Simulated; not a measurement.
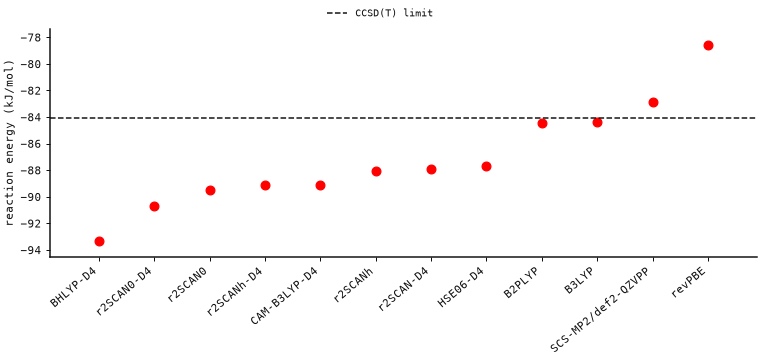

Electronic reaction energy of AlH₂Cl ([AlH2][Cl]) + C₂H₇NZn (C[N](C)[ZnH]) → C₂H₇AlClN (C[N](C)[AlH][Cl]) + ZnH₂ ([ZnH2]) (SMILES in brackets) at several levels (functionals in def2-TZVPP unless a basis is named), isolated molecules at PBE0-D4 triple-zeta geometries, minima by their frequencies, no zero-point or thermal terms. The line is frozen-core CCSD(T) at the basis limit (MP2 extrapolated from triple and quadruple zeta, plus CCSD(T) less MP2 in a smaller set). Choice of cores on heavy atoms: Zn/Cu 3s3p. B2PLYP holds a correlation term that converges slowly with the basis, so part of the distance to the limit is basis error. No dispersion term is added to r2SCAN0, r2SCANh, B2PLYP, B3LYP and revPBE. The distance of SCS-MP2/def2-QZVPP to the limit includes basis error.

### What do zero-point energy and temperature add?

Zero-point change 1.9 kJ/mol; at 298.15 K and 1 bar the CCSD(T) limit plus thermal terms gives an enthalpy of reaction of −81.5 and a free energy of −75.1 kJ/mol (harmonic PBE0-D4 modes, ideal gas).

### Give the values.

```csv
level,kJ/mol,less CCSD(T) limit
BHLYP-D4,−93.3,−9.3
r2SCAN0-D4,−90.7,−6.7
r2SCAN0,−89.5,−5.5
r2SCANh-D4,−89.1,−5.1
CAM-B3LYP-D4,−89.1,−5.1
r2SCANh,−88.1,−4.0
r2SCAN-D4,−87.9,−3.8
HSE06-D4,−87.7,−3.7
B2PLYP,−84.5,−0.4
B3LYP,−84.4,−0.3
SCS-MP2/def2-QZVPP,−82.9,1.2
revPBE,−78.6,5.5
CCSD(T) limit,−84.1,0.0
```

Caveats: no scalar relativity up to krypton; one conformer of each flexible molecule.
